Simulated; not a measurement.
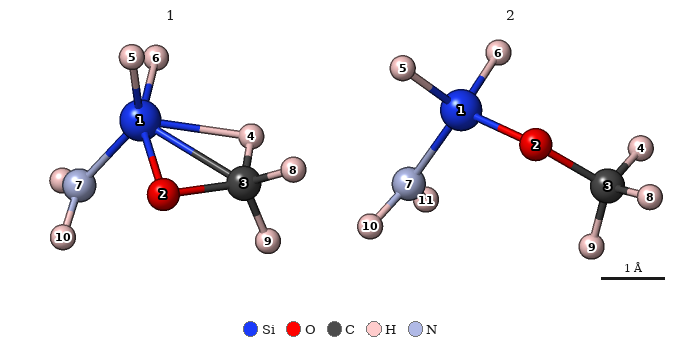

Two geometries of CH7NOSi (started from a transition state, displaced along its imaginary mode), drawn at one scale. One is the start of a relaxation, the other its converged end. The picture is a ball-and-stick view, seen at a tilt.

Computed with RKS PBE0-D4/def2-TZVP. Set-up: force threshold 0.005 eV/Å; at most 200 steps.

### Which geometry has the lower energy?

Structure 2 is the relaxed one. Over 18 geometry steps the energy falls by 68.3 kcal/mol. The largest force component goes from 6.8 to 0.0037 eV/Å. H5 moves most after the best rigid fit: 1.12 Å. By element the largest moves are H 1.12 Å, O 0.95 Å, C 0.39 Å, Si 0.36 Å, N 0.17 Å. Among the contacts that change: Si1–H4 1.786 → 2.939 Å, Si1–C3 2.034 → 2.679 Å, Si1–H6 1.613 → 1.489 Å, C3–H4 0.976 → 1.097 Å. Among the angles between lasting bonds that change: O2–Si1–H6 157.6° → 109.0°, Si1–O2–C3 81.7° → 122.7°, H5–Si1–N7 138.4° → 109.8°. Among other motions, torsion angles change about Si1–O2 by about 65°, O2–C3 by about 45°.

Cost: the PBE0-D4/def2-TZVP run behind this (11 atoms in its input) took 49 s on 4 threads (processor not recorded). The program was a development build.
